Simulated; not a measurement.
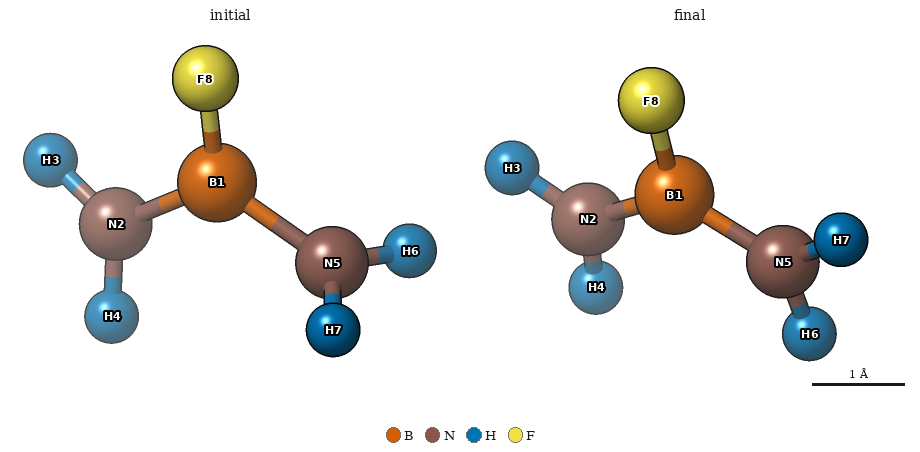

The structure of BN$_{2}$H$_{4}$F before (left) and after (right) a relaxation, at one scale.

Style: ball-and-stick. Shown at a tilt.

The run prepares the start of a later molecular dynamics calculation, from a guessed geometry.

Theory: RKS CAM-B3LYP-D4/def2-SVP.

Input file:
```yaml
crystal:
  periodic: [false, false, false]
  atoms:
    - { symbol: B, position_ang: [0.0, 0.0, 0.0] }
    - { symbol: "N", position_ang: [0.0, 0.0, 1.55] }
    - { symbol: H, position_ang: [-0.877, -0.2713, 2.08] }
    - { symbol: H, position_ang: [0.877, 0.2713, 2.08] }
    - { symbol: "N", position_ang: [1.3423, 0.0, -0.775] }
    - { symbol: H, position_ang: [1.8089, -0.9179, -1.0268] }
    - { symbol: H, position_ang: [1.7937, 0.9179, -1.0532] }
    - { symbol: F, position_ang: [-1.1431, 0.0, -0.66] }
basis:
  gaussian: { orbitals: def2-SVP }
hamiltonian:
  xc: cam_b3lyp
  dispersion: d4
relax:
  f_tol: 0.02
  max_steps: 40
```

Command:
```bash
dft run input.yaml --threads 1 --pin off --max-ram 2048MiB --backend cpu --events-out ev --progress --plain --runs-dir out
```

What changed between the two?

Answer. The largest moves after the best rigid fit, 1.12 Å, are those of H6 and H7. Largest moves by element: H 1.12 Å, F 0.33 Å, N 0.15 Å, B 0.14 Å. Among the contacts that change: B1–N2 1.550 → 1.411 Å, N2–H3 1.060 → 1.010 Å, B1–F8 1.320 → 1.348 Å. Among the angles between lasting bonds that change: H6–N5–H7 120.0° → 114.4°, N2–B1–N5 120.0° → 124.8°, B1–N5–H6 120.0° → 124.5°. Among other motions, groups turn about B1–N5 by about 90°. After 11 geometry steps the energy has fallen by 1.467 eV. Largest force component: 3.2 eV/Å at the start, 0.0059 eV/Å at the end.

Run time: the CAM-B3LYP-D4/def2-SVP relaxation behind this (8 atoms in its input) took 18 s on one thread of Intel Xeon 6975P-C (Granite Rapids), with a peak memory of 0.17 GiB. The host was shared with other jobs. The program was a development build.
